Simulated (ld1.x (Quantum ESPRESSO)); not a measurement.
**Yb: generating and testing a TM potential**

Do these settings give a usable potential? It is generated, then checked for transferability, scattering, ghosts and hardness.

Program: ld1.x (Quantum ESPRESSO) 7.5. Reference atom: PBE, scalar-relativistic, spherical and spin-unpolarised. All values are calculated.

## (1) The atom and the settings

The settings as typed:

```
element                 : ytterbium (Yb, Z = 70)
type                    : norm-conserving Troullier–Martins (Kleinman–Bylander form)
frozen core             : [Xe]
valence charge          : 16
reference configuration : 4f14 5d0 6s2 6p0
partial waves           : 6s (bound): rc 2.70 bohr; 6p (bound, empty): rc 3.35 bohr; 4f (bound): rc 1.15 bohr; 5d (bound, empty): rc 3.05 bohr
local potential         : the d channel
core correction         : not asked for
```

The nodes and maxima of the atom's own shells, from an earlier all-electron run, set the scale for the radii.

All-electron outer shells of the reference configuration (PBE, scalar-relativistic, ld1.x):

```csv
shell,level (eV),outermost node (bohr),outermost maximum (bohr)
5s,-54.92,0.58,1.07
5p,-27.42,0.62,1.24
6s,-3.92,1.47,3.28
4f,-3.01,–,0.49
6p,-1.11,1.81,4.66
5d,-0.67,0.70,2.12
```

## (2) The generation run

The input, Yb.in:

```
 &input
   title='Yb', zed=70., rel=1, dft='PBE', iswitch=3,
   config='[Xe] 4f14 5d0 6s2 6p0',
   nld=4, rlderiv=3.65, eminld=-2.0, emaxld=5.0, deld=0.02
 /
 &inputp
   pseudotype=2, tm=.true., lloc=2,
   nlcc=.false.,
   file_pseudopw='Yb.UPF', file_wfcaegen='ae.wfc', file_wfcncgen='nc.wfc', file_beta='beta', file_chi='chi'
 /
4
6S  1  0   2.00   0.00  2.70  2.70  0.0
6P  2  1   0.00   0.00  3.35  3.35  0.0
4F  4  3  14.00   0.00  1.15  1.15  0.0
5D  3  2   0.00   0.00  3.05  3.05  0.0
 &test
   configts(1)='4f14 5d0 6s2 6p0'
 /
```

On the command line:

```bash
ld1.x < Yb.in > Yb.out
```

Output in Yb.out (without the banner and most projector matrices):

```text
     Program LD1 v.7.5
     --------------------------- All-electron run ----------------------------

     Yb
     scalar relativistic calculation

     atomic number is 70.00
     dft =PBE   lsd =0 sic =0 latt =0  beta=0.20 tr2=1.0E-14
     Exchange-correlation= PBE
                           (   1   4   3   4   0   0   0)
     mesh =1269 r(mesh) =  99.63413 a.u. xmin = -7.00 dx = 0.01250
     1 Ry =  13.60569312 eV, c = 137.03599908

     n l     nl                  e(Ry)          e(Ha)          e(eV)
     1 0     1S 1( 2.00)     -4501.4844     -2250.7422    -61245.8154
     2 0     2S 1( 2.00)      -762.6556      -381.3278    -10376.4579
     2 1     2P 1( 6.00)      -672.0889      -336.0445     -9144.2359
     3 0     3S 1( 2.00)      -171.9014       -85.9507     -2338.8370
     3 1     3P 1( 6.00)      -144.6057       -72.3028     -1967.4603
     4 0     4S 1( 2.00)       -33.8182       -16.9091      -460.1197
     4 1     4P 1( 6.00)       -24.8609       -12.4305      -338.2503
     3 2     3D 1(10.00)      -111.3992       -55.6996     -1515.6638
     5 0     5S 1( 2.00)        -4.0368        -2.0184       -54.9231
     5 1     5P 1( 6.00)        -2.0154        -1.0077       -27.4211
     4 2     4D 1(10.00)       -13.0777        -6.5388      -177.9311
     4 3     4F 1(14.00)        -0.2214        -0.1107        -3.0118
     5 2     5D 1( 0.00)        -0.0489        -0.0245        -0.6658
     6 0     6S 1( 2.00)        -0.2880        -0.1440        -3.9184
     6 1     6P 1( 0.00)        -0.0813        -0.0406        -1.1057

     final scf error:  2.3E-15 reached in  38 iterations

     Etot =  -28119.618122 Ry,  -14059.809061 Ha, -382586.894903 eV

     Ekin =   30648.268580 Ry,   15324.134290 Ha,  416990.937056 eV
     Encl =  -69224.606105 Ry,  -34612.303052 Ha, -941848.747218 eV
     Eh   =   11042.278697 Ry,    5521.139348 Ha,  150237.855324 eV
     Exc  =    -585.559294 Ry,    -292.779647 Ha,   -7966.940066 eV

     normalization and overlap integrals

     s(1S/1S) =  1.000000  <r> =   0.0197  <r2> =    0.0005  r(max) =   0.0123
     s(2S/2S) =  1.000000  <r> =   0.0833  <r2> =    0.0082  r(max) =   0.0708
     s(2P/2P) =  1.000000  <r> =   0.0741  <r2> =    0.0067  r(max) =   0.0572
     s(3S/3S) =  1.000000  <r> =   0.2167  <r2> =    0.0537  r(max) =   0.1997
     s(3P/3P) =  1.000000  <r> =   0.2162  <r2> =    0.0542  r(max) =   0.1972
     s(4S/4S) =  1.000000  <r> =   0.4879  <r2> =    0.2688  r(max) =   0.4557
     s(4P/4P) =  1.000000  <r> =   0.5182  <r2> =    0.3057  r(max) =   0.4790
     s(3D/3D) =  1.000000  <r> =   0.1961  <r2> =    0.0451  r(max) =   0.1595
     s(5S/5S) =  1.000000  <r> =   1.2082  <r2> =    1.6466  r(max) =   1.0661
     s(5P/5P) =  1.000000  <r> =   1.4508  <r2> =    2.4071  r(max) =   1.2386
     s(4D/4D) =  1.000000  <r> =   0.5600  <r2> =    0.3644  r(max) =   0.4912
     s(4F/4F) =  1.000001  <r> =   0.7913  <r2> =    0.8865  r(max) =   0.4851
     s(5D/5D) =  1.000000  <r> =   3.9147  <r2> =   20.6167  r(max) =   2.1202
     s(6S/6S) =  1.000000  <r> =   3.9257  <r2> =   17.6385  r(max) =   3.2838
     s(6P/6P) =  1.000000  <r> =   5.8547  <r2> =   39.8916  r(max) =   4.6600

     ------------------------ End of All-electron run ------------------------

     --------------------- Generating NC pseudopotential ---------------------

      Generating local pot.: lloc=2, matching radius rcloc =   3.0500

      Wfc   6S  rcut= 2.722  Using Troullier-Martins method

      Wfc   6P  rcut= 3.325  Using Troullier-Martins method

      Wfc   4F  rcut= 1.164  Using Troullier-Martins method

     ------------------- End of pseudopotential generation -------------------

     [... the all-electron block is printed once more ...]


     Computing logarithmic derivative in   3.65200
     Computing logarithmic derivative in   3.65200
     Computing the partial wave expansion
     R is outside the sphere for l=    0 j= 0.00
     R is outside the sphere for l=    1 j= 0.00
       no projector for channel:   2
     R is outside the sphere for l=    3 j= 0.00

     ---------------------- Testing the pseudopotential ----------------------

     Yb
     scalar relativistic calculation

     atomic number is 70.00   valence charge is 16.00
     dft =PBE   lsd =0 sic =0 latt =0  beta=0.20 tr2=1.0E-14
     mesh =1269 r(mesh) =  99.63413 xmin = -7.00 dx = 0.01250

     n l     nl             e AE (Ry)        e PS (Ry)    De AE-PS (Ry)
     4 3     4F   1(14.00)       -0.22136       -0.22135       -0.00001
     3 2     5D   1( 0.00)       -0.04894       -0.04894        0.00000
     1 0     6S   1( 2.00)       -0.28800       -0.28800        0.00000
     2 1     6P   1( 0.00)       -0.08127       -0.08127       -0.00000

     eps = 6.2E-16  iter = 22

     Etot =  -28119.618122 Ry,  -14059.809061 Ha, -382586.894903 eV
     Etotps =  -235.216503 Ry,    -117.608251 Ha,   -3200.283553 eV

     Ekin =     521.961286 Ry,     260.980643 Ha,    7101.645083 eV
     Encl =    -529.436939 Ry,    -264.718470 Ha,   -7203.356521 eV
     Ehrt =     240.718259 Ry,     120.359129 Ha,    3275.138756 eV
     Ecxc =     -30.871785 Ry,     -15.435893 Ha,    -420.032037 eV
     Epseu=    -437.587323 Ry,    -218.793662 Ha,   -5953.678834 eV

     ---------------------- End of pseudopotential test ----------------------
```

Wall time 2.1 s (1 thread of Neoverse-V2, shared host). (Generation and the later configuration tests together.)

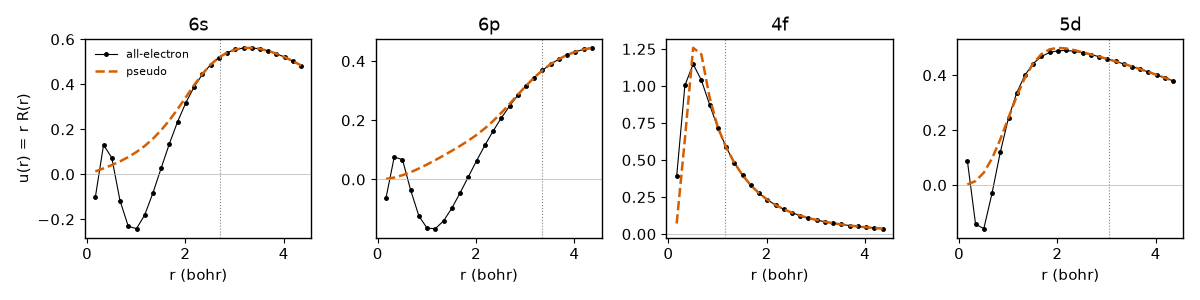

Bound waves of the atom and their pseudo partners (6s, 6p, 4f, 5d), with the matching radii dotted. The curves join 26 sampled radii, too few to resolve the innermost nodes.

(Continued in part 2 of 2.)
